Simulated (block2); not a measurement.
**InHCl (SMILES [Cl][InH]): DMRG/STO-6G**

What is the vertical ionisation energy of InHCl at DMRG/STO-6G? The job is set up through a Python script.

Program for the calculation: block2 0.5.4.

3 further runs of the same task are left out: 3 set aside as unsound or not needed.

### Step 1. The molecule

The species is InHCl (3 atoms), meant as a doublet with charge 0. SMILES: `[Cl][InH]`. The coordinates come from a PBE0-D4/def2-TZVP relaxation.

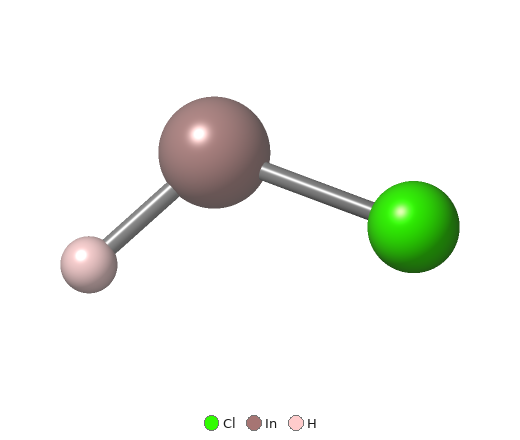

The structure, seen from a chosen angle (chlorine green, indium brown, hydrogen pink).

### Step 2. The energy at DMRG/STO-6G

Contents of block2_dmrg.py:

```python
import numpy as np
from pyscf import cc, dft, gto, mcscf, mp, scf
from pyblock2._pyscf.ao2mo import integrals as itg
from pyblock2.driver.core import DMRGDriver, SymmetryTypes

geom = """
Cl
In 1 2.364842
H 2 1.772795 1 115.25343
"""
mol = gto.M(
    atom=geom,
    basis="sto-6g",
    spin=1,
    verbose=3,
    max_memory=2000,
)
print("nao: %d" % (mol.nao))
mf = scf.ROHF(mol)
mf.conv_tol = 1e-10
mf.max_cycle = 200
mf.kernel()
if not mf.converged:
    mf = mf.newton().run(mf.mo_coeff, mf.mo_occ)
print("E(SCF): %.10f" % (mf.e_tot))
# MP2, CCSD and CCSD(T) with the same frozen core
ref = scf.UHF(mol).run(mf.make_rdm1(), conv_tol=1e-10)
pt = mp.MP2(ref, frozen=23).run()
mycc = cc.CCSD(ref, frozen=23)
mycc.max_cycle = 150
mycc.kernel()
print(f"MP2 total energy: {pt.e_tot:.10f}")
if mycc.converged:
    print(f"E(CCSD): {mycc.e_tot:.10f}")
    print("E(CCSD(T)): %.10f" % (mycc.e_tot + mycc.ccsd_t()))
# a few density functionals on the same geometry and basis
ks = dft.UKS(mol, xc="m062x").set(conv_tol=1e-9, verbose=3).run(mf.make_rdm1())
if ks.converged:
    print(f"E(M06-2X): {ks.e_tot:.8f}")
ks = dft.UKS(mol, xc="hse06").set(conv_tol=1e-9, verbose=3).run(mf.make_rdm1())
if ks.converged:
    print(f"E(HSE06): {ks.e_tot:.8f}")
ks = dft.UKS(mol, xc="blyp").set(conv_tol=1e-9, verbose=3).run(mf.make_rdm1())
if ks.converged:
    print("E(BLYP): %.8f" % (ks.e_tot))
ks = dft.UKS(mol, xc="tpss").set(conv_tol=1e-9, verbose=3).run(mf.make_rdm1())
if ks.converged:
    print(f"E(TPSS): {ks.e_tot:.8f}")
ks = dft.UKS(mol, xc="camb3lyp").set(conv_tol=1e-9, verbose=3).run(mf.make_rdm1())
if ks.converged:
    print("E(CAM-B3LYP): %.8f" % (ks.e_tot))
# CCSD natural orbitals
occ_no, mo = mcscf.addons.make_natural_orbitals(cc.CCSD(mf.to_uhf(), frozen=23).run())
mf.mo_coeff = mo
ncas, n_elec, spin, ecore, h1e, g2e, orb_sym = itg.get_rhf_integrals(mf, ncore=23, ncas=14, pg_symm=False, g2e_symm=1)
drv = DMRGDriver(scratch="./tmp", symm_type=SymmetryTypes.SU2, stack_mem=1500 << 20, n_threads=1)
# orbital ordering
idx = drv.orbital_reordering(h1e, g2e, method="fiedler")
print("orbital order:", idx.tolist())
h1e = h1e[np.ix_(idx, idx)]
g2e = g2e[np.ix_(idx, idx, idx, idx)]
orb_sym = np.array(orb_sym)[idx]
drv.initialize_system(n_sites=ncas, n_elec=n_elec, spin=spin, orb_sym=orb_sym)
mpo = drv.get_qc_mpo(h1e=h1e, g2e=g2e, ecore=ecore, iprint=0)
occs = np.array([1.9] * 10 + [1.0] * 1 + [0.1] * 3)[idx]
mps = drv.get_random_mps(tag="GS", bond_dim=50, nroots=1, occs=occs)
bond_dims = [50] * 3 + [100] * 3 + [200] * 2
noises = [0.0001] * 3 + [0.0001] * 3 + [1e-05] * 2 + [0]
thrds = [1e-08] * 8
e = drv.dmrg(mpo, mps, n_sweeps=14, tol=1e-07, bond_dims=bond_dims, noises=noises, thrds=thrds, iprint=2)
ms, dws, es = drv.get_dmrg_results()
print("discarded weight: %.3e" % (dws[-1]))
print("final energy: %.10f" % (e))
dm1 = drv.get_1pdm(mps)
print("occupation numbers:", np.round(np.linalg.eigvalsh(dm1)[::-1], 5).tolist())
c_act = mf.mo_coeff[:, 23:37][:, idx]
dm_ao = c_act @ dm1 @ c_act.T + 2 * mf.mo_coeff[:, :23] @ mf.mo_coeff[:, :23].T
print("dipole moment (debye):", np.round(scf.hf.dip_moment(mol, dm_ao, verbose=0), 4).tolist())
print(f"max block entropy: {max(drv.get_bipartite_entanglement(mps)):.4f}")
csf, coef = drv.get_csf_coefficients(mps, cutoff=0.05, iprint=1)
print(f"leading coefficient squared: {np.max(np.abs(coef)) ** 2:.4f}")
# FCI check
ci = mcscf.CASCI(mf, 14, (11, 10))
ci.fix_spin_(ss=0.75)
ci.fcisolver.conv_tol = 1e-10
ci.fcisolver.max_cycle = 200
ci.kernel()
print("E(FCI): %.10f" % (ci.e_tot))
```

Started as:

```console
python block2_dmrg.py
```

What it wrote:

```text
nao: 37
[... 12 lines left out ...]
converged SCF energy = -6173.51350332381  <S^2> = 0.75195143  2S+1 = 2.0019505
[... 34 lines left out ...]
 --> Site =    8-   9 .. Mmps =   50 Ndav =   5 E =  -6171.2928230389 Error = 1.01e-10 FLOPS = 4.19e+09 Tdav = 0.00 T = 0.02
[... 20 lines left out ...]
 <-- Site =    5-   6 .. Mmps =   50 Ndav =   4 E =  -6171.2930129481 Error = 1.10e-07 FLOPS = 1.05e+10 Tdav = 0.01 T = 0.04
[... 20 lines left out ...]
 --> Site =    6-   7 .. Mmps =   50 Ndav =   5 E =  -6171.2948184839 Error = 1.00e-07 FLOPS = 7.41e+09 Tdav = 0.01 T = 0.10
[... 20 lines left out ...]
 <-- Site =    7-   8 .. Mmps =  100 Ndav =   2 E =  -6171.2948698058 Error = 6.15e-13 FLOPS = 4.55e+09 Tdav = 0.00 T = 0.16
[... 20 lines left out ...]
 --> Site =    4-   5 .. Mmps =  100 Ndav =   4 E =  -6171.2949303041 Error = 1.77e-06 FLOPS = 1.54e+10 Tdav = 0.04 T = 0.11
[... 20 lines left out ...]
 <-- Site =    9-  10 .. Mmps =   80 Ndav =   1 E =  -6171.2949313822 Error = 0.00e+00 FLOPS = 4.72e+09 Tdav = 0.00 T = 0.03
[... 20 lines left out ...]
 --> Site =    2-   3 .. Mmps =   56 Ndav =   1 E =  -6171.2949330794 Error = 0.00e+00 FLOPS = 5.03e+09 Tdav = 0.00 T = 0.02
[... 20 lines left out ...]
 <-- Site =   11-  12 .. Mmps =   10 Ndav =   1 E =  -6171.2949402179 Error = 0.00e+00 FLOPS = 1.29e+09 Tdav = 0.00 T = 0.02
[... 20 lines left out ...]
 --> Site =    0-   1 .. Mmps =    4 Ndav =   1 E =  -6171.2949404919 Error = 0.00e+00 FLOPS = 1.59e+09 Tdav = 0.00 T = 0.00
[... 6 lines left out ...]
 --> Site =    7-   8 .. Mmps =  181 Ndav =   2 E =  -6171.2949405285 Error = 3.90e-20 FLOPS = 1.70e+10 Tdav = 0.06 T = 0.63
 --> Site =    8-   9 .. Mmps =  128 Ndav =   1 E =  -6171.2949405285 Error = 4.79e-20 FLOPS = 1.24e+10 Tdav = 0.01 T = 0.15
 --> Site =    9-  10 .. Mmps =   85 Ndav =   1 E =  -6171.2949405285 Error = 2.86e-20 FLOPS = 7.39e+09 Tdav = 0.00 T = 0.06
 --> Site =   10-  11 .. Mmps =   34 Ndav =   1 E =  -6171.2949405285 Error = 1.99e-20 FLOPS = 2.80e+09 Tdav = 0.00 T = 0.02
 --> Site =   11-  12 .. Mmps =   13 Ndav =   1 E =  -6171.2949405285 Error = 2.93e-21 FLOPS = 9.82e+08 Tdav = 0.00 T = 0.01
 --> Site =   12-  13 .. Mmps =    4 Ndav =   1 E =  -6171.2949405285 Error = 1.01e-20 FLOPS = 4.54e+07 Tdav = 0.00 T = 0.00
[... 8 lines left out ...]
discarded weight: 7.067e-08
final energy: -6171.2949406746
occupation numbers: [1.99987, 1.99983, 1.9998, 1.99978, 1.99942, 1.99882, 1.99765, 1.99397, 1.98482, 1.96085, 0.99782, 0.03294, 0.01824, 0.0162]
dipole moment (debye): [3.5881, -0.0, -0.9328]
max block entropy: 0.1363
mps center changed (temporarily)
DTRIE T =      0.001
Number of CSF =          5 (cutoff =      0.05)
Sum of weights of included CSF =    0.980545258416900

CSF          0 20-00222222222  =   -0.980887549425119
CSF          1 02-00222222222  =    0.099981060503516
CSF          2 -0020222222222  =    0.053976390720137
CSF          3 0-200222222222  =   -0.052488138690331
CSF          4 20-02022222222  =    0.052346975862314
leading coefficient squared: 0.9621
CASCI E = -6171.29494076994  E(CI) = -98.0237900128805  S^2 = 0.7500000
E(FCI): -6171.2949407699
```

Run time: 63 s. Hardware: 1 thread of Intel Xeon 6975P-C (Granite Rapids), shared host; peak memory 0.56 GiB.

### Step 3. The singlet cation: a single-point energy at DMRG/STO-6G

Contents of block2_dmrg.py:

```python
import numpy as np
from pyscf import cc, dft, gto, mcscf, mp, scf
from pyblock2._pyscf.ao2mo import integrals as itg
from pyblock2.driver.core import DMRGDriver, SymmetryTypes

geom = [
    ("Cl", (-1.649800, 0.396800, -0.867400)),
    ("In", (0.409500, 0.542400, 0.286100)),
    ("H", (1.229400, -1.003900, 0.568100)),
]
mol = gto.M(
    atom=geom,
    basis="sto-6g",
    charge=1,
    spin=0,
    verbose=4,
)
print("basis functions: %d" % (mol.nao))
mf = scf.RHF(mol)
mf.conv_tol = 1e-10
mf.max_cycle = 200
mf.kernel()
if not mf.converged:
    mf = mf.newton().run(mf.mo_coeff, mf.mo_occ)
print("reference energy: %.10f" % (mf.e_tot))
# single-reference ladder for comparison
ref = mf
pt = mp.MP2(ref, frozen=23).run()
mycc = cc.CCSD(ref, frozen=23)
mycc.max_cycle = 150
mycc.kernel()
print(f"E(MP2): {pt.e_tot:.10f}")
if mycc.converged:
    print("CCSD total energy: %.10f" % (mycc.e_tot))
    print(f"CCSD(T) total energy: {mycc.e_tot + mycc.ccsd_t():.10f}")
    print(f"T1: {mycc.get_t1_diagnostic():.4f}")
# a few density functionals on the same geometry and basis
ks = dft.RKS(mol, xc="m062x").set(conv_tol=1e-9, verbose=3).run()
if ks.converged:
    print("E(M06-2X): %.8f" % (ks.e_tot))
ks = dft.RKS(mol, xc="hse06").set(conv_tol=1e-9, verbose=3).run()
if ks.converged:
    print("E(HSE06): %.8f" % (ks.e_tot))
ks = dft.RKS(mol, xc="blyp").set(conv_tol=1e-9, verbose=3).run()
if ks.converged:
    print(f"E(BLYP): {ks.e_tot:.8f}")
ks = dft.RKS(mol, xc="tpss").set(conv_tol=1e-9, verbose=3).run()
if ks.converged:
    print(f"E(TPSS): {ks.e_tot:.8f}")
ks = dft.RKS(mol, xc="camb3lyp").set(conv_tol=1e-9, verbose=3).run()
if ks.converged:
    print(f"E(CAM-B3LYP): {ks.e_tot:.8f}")
# natural orbitals of MP2 give a compact matrix product state
occ_no, mo = mcscf.addons.make_natural_orbitals(mp.MP2(mf, frozen=23).run())
mf.mo_coeff = mo
ncas, n_elec, spin, ecore, h1e, g2e, orb_sym = itg.get_rhf_integrals(mf, ncore=23, ncas=14, pg_symm=False, g2e_symm=1)
driver = DMRGDriver(scratch="./tmp", symm_type=SymmetryTypes.SU2, stack_mem=1500 << 20, n_threads=1)
# order the orbitals along the chain
idx = driver.orbital_reordering(h1e, g2e, method="fiedler")
print("orbital order:", idx.tolist())
h1e = h1e[np.ix_(idx, idx)]
g2e = g2e[np.ix_(idx, idx, idx, idx)]
orb_sym = np.array(orb_sym)[idx]
driver.initialize_system(n_sites=ncas, n_elec=n_elec, spin=spin, orb_sym=orb_sym)
mpo = driver.get_qc_mpo(h1e=h1e, g2e=g2e, ecore=ecore, iprint=0)
occs = np.array([1.8] * 10 + [0.2] * 4)[idx]
ket = driver.get_random_mps(tag="GS", bond_dim=50, nroots=1, occs=occs)
bond_dims = [50] * 2 + [75] * 4 + [100] * 4
noises = [0.0001] * 2 + [0.0001] * 4 + [1e-05] * 4 + [0]
thrds = [1e-08] * 10
e = driver.dmrg(mpo, ket, n_sweeps=16, tol=1e-07, bond_dims=bond_dims, noises=noises, thrds=thrds, iprint=2)
ms, dws, es = driver.get_dmrg_results()
print("DW: %.3e" % (dws[-1]))
print(f"E(final): {e:.10f}")
dm1 = driver.get_1pdm(ket)
print("NOONs:", np.round(np.linalg.eigvalsh(dm1)[::-1], 5).tolist())
c_act = mf.mo_coeff[:, 23:37][:, idx]
dm_ao = c_act @ dm1 @ c_act.T + 2 * mf.mo_coeff[:, :23] @ mf.mo_coeff[:, :23].T
print("dipole / D:", np.round(scf.hf.dip_moment(mol, dm_ao, verbose=0), 4).tolist())
print("largest bipartite entropy: %.4f" % (max(driver.get_bipartite_entanglement(ket))))
csf, coef = driver.get_csf_coefficients(ket, cutoff=0.08, iprint=1)
print(f"c0^2: {np.max(np.abs(coef)) ** 2:.4f}")
# FCI check
ci = mcscf.CASCI(mf, 14, (10, 10))
ci.fix_spin_(ss=0)
ci.fcisolver.conv_tol = 1e-10
ci.fcisolver.max_cycle = 200
ci.kernel()
print("exact diagonalisation: %.10f" % (ci.e_tot))
```

Started as:

```console
python block2_dmrg.py
```

What it wrote:

```text
[INPUT] verbose = 4
[INPUT] num. atoms = 3
[INPUT] num. electrons = 66
[INPUT] charge = 1
[INPUT] spin (= nelec alpha-beta = 2S) = 0
[INPUT] symmetry False subgroup None
[INPUT] Mole.unit = angstrom
[INPUT] Symbol           X                Y                Z      unit          X                Y                Z       unit  Magmom
[INPUT]  1 Cl    -1.649800000000   0.396800000000  -0.867400000000 AA   -3.117670160307   0.749843326227  -1.639148440448 Bohr   0.0
[INPUT]  2 In     0.409500000000   0.542400000000   0.286100000000 AA    0.773842848009   1.024987449964   0.540650644238 Bohr   0.0
[INPUT]  3 H      1.229400000000  -1.003900000000   0.568100000000 AA    2.323229297540  -1.897096056451   1.073553411365 Bohr   0.0

nuclear repulsion = 203.589380878798
number of shells = 17
number of NR pGTOs = 222
number of NR cGTOs = 37
basis = sto-6g
ecp = {}
CPU time:         0.40
basis functions: 37

******** <class 'pyscf.scf.hf.RHF'> ********
method = RHF
initial guess = minao
damping factor = 0
level_shift factor = 0
DIIS = <class 'pyscf.scf.diis.CDIIS'>
diis_start_cycle = 1
diis_space = 8
diis_damp = 0
SCF conv_tol = 1e-10
SCF conv_tol_grad = None
SCF max_cycles = 200
direct_scf = True
direct_scf_tol = 1e-13
chkfile to save SCF result = tmp4w7nnv4e
max_memory 1800 MB (current use 121 MB)
Set gradient conv threshold to 1e-05
Initial guess from minao.
init E= -6157.58547375576
[... 153 lines left out ...]
 --> Site =    2-   3 .. Mmps =    6 Ndav =  11 E =  -6170.9082973421 Error = 0.00e+00 FLOPS = 2.23e+09 Tdav = 0.00 T = 0.01
[... 22 lines left out ...]
 <-- Site =    9-  10 .. Mmps =   50 Ndav =   3 E =  -6171.0964873665 Error = 1.18e-11 FLOPS = 5.04e+09 Tdav = 0.00 T = 0.02
[... 22 lines left out ...]
 --> Site =    4-   5 .. Mmps =   75 Ndav =   9 E =  -6171.1124863328 Error = 5.24e-07 FLOPS = 1.08e+10 Tdav = 0.02 T = 0.06
[... 22 lines left out ...]
 <-- Site =    7-   8 .. Mmps =   75 Ndav =   2 E =  -6171.1128754325 Error = 9.84e-08 FLOPS = 1.18e+10 Tdav = 0.02 T = 0.19
[... 22 lines left out ...]
 --> Site =    6-   7 .. Mmps =   75 Ndav =   3 E =  -6171.1129382899 Error = 1.32e-06 FLOPS = 1.27e+10 Tdav = 0.03 T = 0.21
[... 22 lines left out ...]
 <-- Site =    5-   6 .. Mmps =   75 Ndav =   5 E =  -6171.1129477848 Error = 6.24e-06 FLOPS = 1.42e+10 Tdav = 0.03 T = 0.11
[... 22 lines left out ...]
 --> Site =    8-   9 .. Mmps =  100 Ndav =   2 E =  -6171.1129569983 Error = 1.15e-09 FLOPS = 1.07e+10 Tdav = 0.01 T = 0.07
[... 22 lines left out ...]
 <-- Site =    3-   4 .. Mmps =  100 Ndav =   2 E =  -6171.1129575837 Error = 1.31e-08 FLOPS = 8.57e+09 Tdav = 0.00 T = 0.04
[... 22 lines left out ...]
 --> Site =   10-  11 .. Mmps =  100 Ndav =   1 E =  -6171.1129609580 Error = 3.19e-13 FLOPS = 4.71e+09 Tdav = 0.00 T = 0.02
[... 22 lines left out ...]
 <-- Site =    1-   2 .. Mmps =   75 Ndav =   1 E =  -6171.1129609184 Error = 3.40e-20 FLOPS = 3.39e+09 Tdav = 0.00 T = 0.02
[... 17 lines left out ...]
 --> Site =    7-   8 .. Mmps =  100 Ndav =   2 E =  -6171.1129613685 Error = 1.16e-08 FLOPS = 1.52e+10 Tdav = 0.03 T = 0.26
 --> Site =    8-   9 .. Mmps =  100 Ndav =   1 E =  -6171.1129613352 Error = 2.44e-18 FLOPS = 1.03e+10 Tdav = 0.01 T = 0.07
 --> Site =    9-  10 .. Mmps =   73 Ndav =   1 E =  -6171.1129613352 Error = 3.03e-20 FLOPS = 6.09e+09 Tdav = 0.00 T = 0.04
 --> Site =   10-  11 .. Mmps =   36 Ndav =   1 E =  -6171.1129613352 Error = 1.59e-20 FLOPS = 3.55e+09 Tdav = 0.00 T = 0.02
 --> Site =   11-  12 .. Mmps =   12 Ndav =   1 E =  -6171.1129613352 Error = 1.56e-20 FLOPS = 1.10e+09 Tdav = 0.00 T = 0.01
 --> Site =   12-  13 .. Mmps =    6 Ndav =   1 E =  -6171.1129613352 Error = 4.77e-21 FLOPS = 3.89e+07 Tdav = 0.00 T = 0.00
[... 6 lines left out ...]
 | Teff = 0.720 | Tprt = 0.000 | Teig = 0.184 | Tblk = 0.921 | Tmve = 0.050 | Tdm = 0.000 | Tsplt = 0.006 | Tsvd = 0.000 | Torth = 0.000

DW: 1.868e-06
E(final): -6171.1129649316
NOONs: [1.99984, 1.99982, 1.99982, 1.99955, 1.99951, 1.99887, 1.99011, 1.98858, 1.95686, 1.93557, 0.07318, 0.02788, 0.01623, 0.01415]
dipole / D: [3.633, 4.6995, 2.5258]
largest bipartite entropy: 0.4317
mps center changed (temporarily)
DTRIE T =      0.001
Number of CSF =          3 (cutoff =      0.08)
Sum of weights of included CSF =    0.948000214770146

CSF          0 22222000022222  =   -0.961045276594614
CSF          1 22220200022222  =    0.124589876996308
CSF          2 22220+-0022222  =   -0.094178307775055
c0^2: 0.9236

******** <class 'pyscf.mcscf.casci.CASCI'> ********
CAS (10e+10e, 14o), ncore = 23, nvir = 0
natorb = False
canonicalization = True
sorting_mo_energy = False
max_memory 1800 MB (current use 380 MB)
******** <class 'pyscf.fci.addons.SpinPenaltyFCISolver'> ********
max. cycles = 200
conv_tol = 1e-10
davidson only = True
linear dependence = 1e-12
level shift = 0.001
max iter space = 12
max_memory 1800 MB
nroots = 1
pspace_size = 400
spin = None
Density matrix diagonal elements [1.99983438 1.99981993 1.99981851 1.99944299 1.99871943 1.99943517
 1.98634713 1.98726002 1.95427204 1.9331189  0.07809794 0.02882614
 0.01756756 0.01743986]
CASCI converged
CASCI E = -6171.11296980410  E(CI) = -97.8430541357393  S^2 = 0.0000000
exact diagonalisation: -6171.1129698041
```

It took 70 s on 1 thread of Intel Xeon 6975P-C (Granite Rapids), shared host; peak memory 0.51 GiB.

### Step 4. Summary of results

Level: DMRG/STO-6G, 23 core orbitals frozen.

```
                                                                   quantity           value
                                           run 1, DMRG/STO-6G: total energy  -6171.29494 Eh
run 1, DMRG/STO-6G: dipole moment (of the density that the program reports)          3.71 D
                                               singlet cation: total energy  -6171.11296 Eh
                             singlet cation: T1 diagnostic of the CCSD step           0.020
                         vertical ionisation energy (to the singlet cation)        4.952 eV
```

Removing an electron at fixed nuclei costs 4.95 eV (478 kJ/mol). Only the singlet of the ionised species was computed; a triplet could lie lower. In a minimal basis such a difference can be off by several eV, whatever the method. Relativity is left out (run 1, DMRG/STO-6G) although the molecule holds a heavy atom. Relativity is left out (singlet cation) although the molecule holds a heavy atom.
